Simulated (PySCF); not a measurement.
**C$_{5}$H$_{9}$NOSi (SMILES CC[C@]([SiH3])(C#N)C=O): density, localisation and related maps**

The calculation's input:

```
{"job": {"kind": "nmr", "xc": "PBE0", "basis": "pcSseg-1"}, "charge": 0, "multiplicity": 1}
C      2.138221     0.119237     0.298650
C      0.849338     0.509723    -0.418020
C     -0.386581    -0.089378     0.268213
Si    -2.010739     0.521294    -0.629807
C     -0.489564     0.328926     1.631474
N     -0.578661     0.676531     2.718749
C     -0.460030    -1.572363     0.148080
O      0.017052    -2.213623    -0.749035
H      2.993828     0.571752    -0.197043
H      2.267036    -0.960882     0.285039
H      2.120975     0.454051     1.334478
H      0.879164     0.139121    -1.444447
H      0.759441     1.598456    -0.445625
H     -2.021646     1.972068    -0.464175
H     -3.154415    -0.105936     0.025900
H     -1.876910     0.118301    -2.025102
H     -1.053508    -2.055247     0.949661
```

Command:

```sh
OMP_NUM_THREADS=1 python probes_run.py task.json out
```

Geometry: GFN2-xTB.

These are results of PBE0/pcSseg-1, SCF density, gas phase, non-relativistic in PySCF, not measurements.

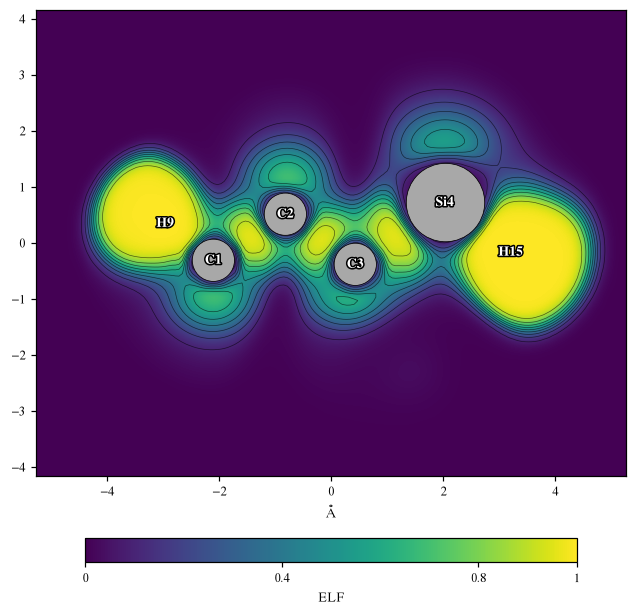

Figure 1. Electron localisation function on the plane of atoms C2, C1 and H9. Grey discs cover the atomic cores.

Read the bonding off the picture.

The section cuts through C, Si and H sites. C–Si (1.95 Å): the ELF peaks at about 0.95 between the atoms: a covalent bond. C–H (1.09 Å): the ELF climbs to about 1 towards the hydrogen, as it does in any bond to H: an ordinary covalent bond to hydrogen. C–C (1.54 Å): the ELF peaks at about 0.95 between the atoms (localised, covalent bonding).

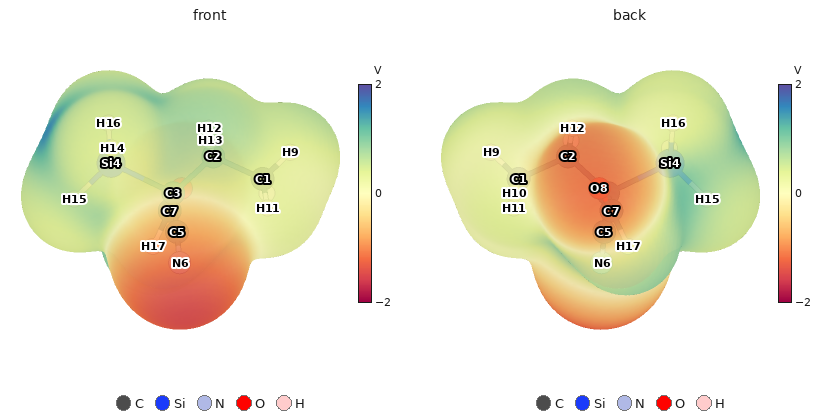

Figure 2. The electrostatic potential painted on the density surface at 0.001 e/bohr³, seen from the front and from behind; red is negative and blue positive.

Where is the surface potential most negative and most positive?

The most negative region (about −1.5 V) lies over N6, the most positive (about +1.5 V) over Si4. N6 is a likely acceptor of a hydrogen bond.

Timing: the PBE0/pcSseg-1 NMR shielding run behind this (17 atoms in its input) took 65 s of wall time on one thread of Arm Neoverse N1, with a peak memory of 0.85 GiB. The host was shared, so the time is rough.
